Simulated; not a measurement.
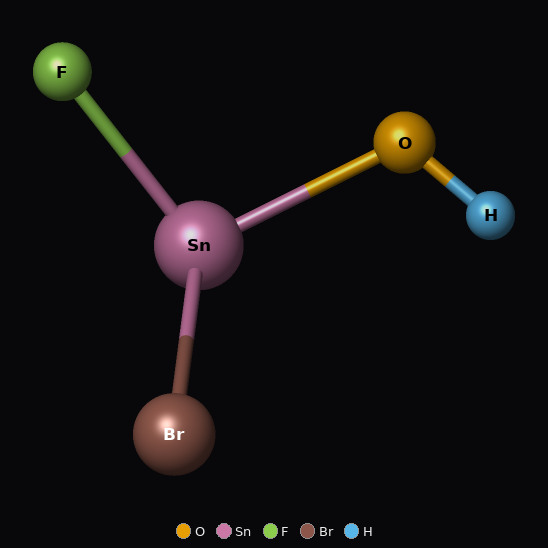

The picture shows a molecular structure as a ball-and-stick model. Every bond is drawn as one stick, whatever its order.

The species is neutral and a spin doublet.

Description:

Formula BrFHOSn. Its SMILES string is `[OH][Sn]([F])[Br]`. This geometry has C1 symmetry. It is an open-shell species. Coordination: 1 O bent; 1 Sn trigonal pyramidal.

The parts below concern this one geometry. Atoms keep their numbers from picture to picture. The geometry was computed by an optimisation with PBE0-D4/def2-TZVP.

### Geometry

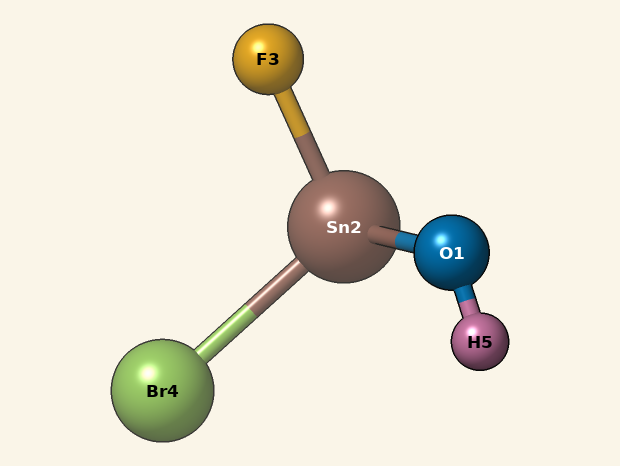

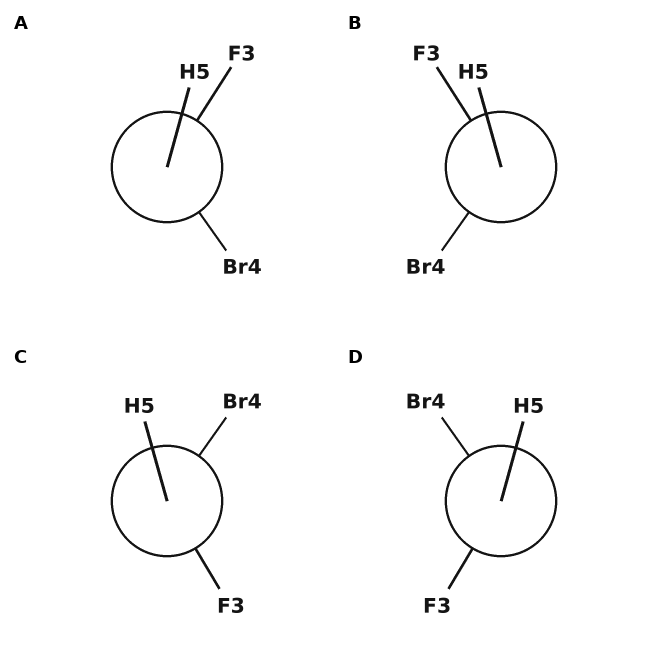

Depth is shown by fading: the farther an atom, the more it takes the colour of the background. Bonds that would overlap in a projection are set slightly apart.

Question: Which Newman projection shows the view along O1–Sn2, with O1 in front?

Answer: C. The torsion angle H5–O1–Sn2–Br4 is 51°, synclinal (gauche).

### Levels of theory compared

Program: an electronic-structure code.

Tabulate HOMO energy (eV), dipole (D) at these levels: B3LYP-D4/def2-TZVPP; PBE-D4/def2-TZVPP; r2SCAN-D4/def2-TZVPP; ωB97M-V/def2-TZVPP.

| level | HOMO energy (eV) | dipole (D) |
| --- | --- | --- |
| B3LYP-D4/def2-TZVPP | −7.35 | 3.29 |
| PBE-D4/def2-TZVPP | −6.37 | 3.05 |
| r2SCAN-D4/def2-TZVPP | −6.79 | 3.18 |
| ωB97M-V/def2-TZVPP | −9.63 | 3.32 |

### Vibrations

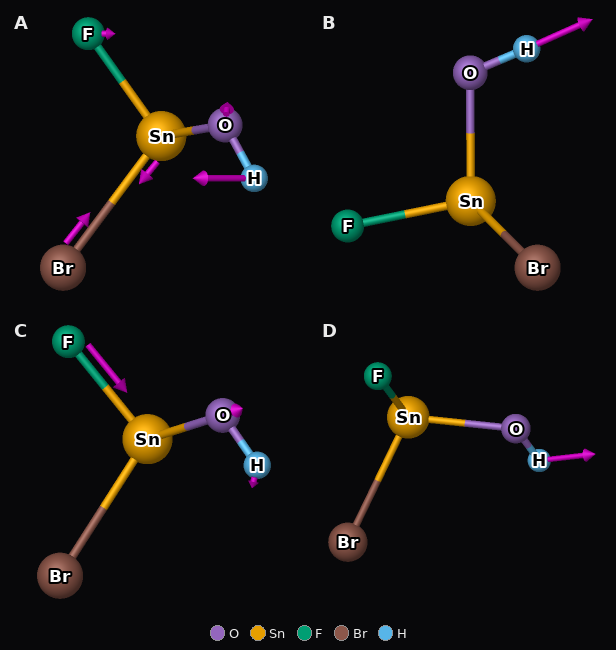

4 normal modes of one molecule or complex, as arrows. Harmonic vibrations computed with UKS PBE0-D4/def2-TZVP, core potentials on Sn at a stationary point of the same level.

Question: Match the panels to the wavenumbers 244 cm⁻¹, 615 cm⁻¹, 827 cm⁻¹, 3860 cm⁻¹.

Answer: A: 244 cm⁻¹, Sn–Br stretching
B: 3860 cm⁻¹, O–H stretching
C: 615 cm⁻¹, Sn–F stretching
D: 827 cm⁻¹, H–O–Sn bending

### Charges

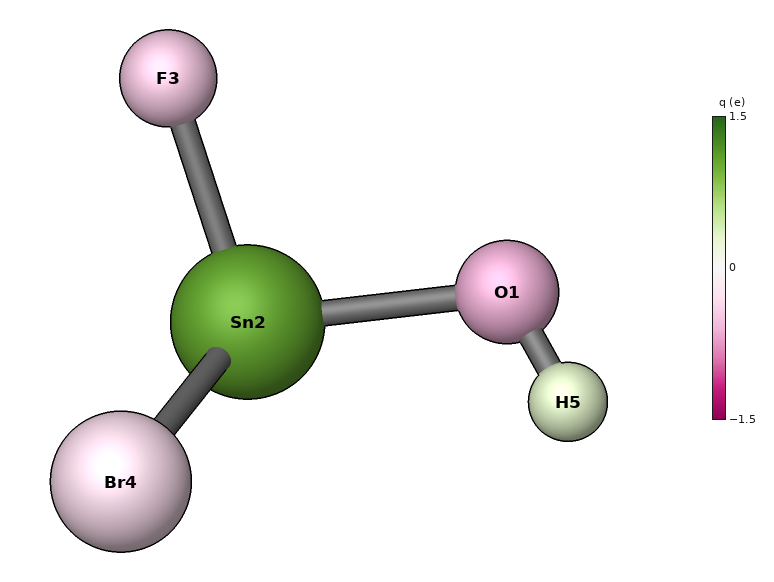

Atoms are coloured by their Mulliken charges. Level of theory: UKS PBE0-D4/def2-TZVP, core potentials on Sn.

List the Mulliken charges.

```csv
atom,value (e)
O1,−0.62
Sn2,1.05
F3,−0.46
Br4,−0.30
H5,0.32
```

Mulliken values depend strongly on the basis set and can even reverse the polarity of a bond.

Wall-clock times with 5 atoms in the input: PBE-D4/def2-TZVPP single point, 4.9 s; B3LYP-D4/def2-TZVPP single point, 7.5 s; r2SCAN-D4/def2-TZVPP single point, 10 s; wB97M-V/def2-TZVPP single point, 25 s; PBE0-D4/def2-TZVP relaxation, 46 s; PBE0-D4/def2-TZVP vibrational analysis, 2.7 min. They ran on 4 threads (processor not recorded). The times give a sense of scale, and aren't a controlled comparison. The program was a development build.
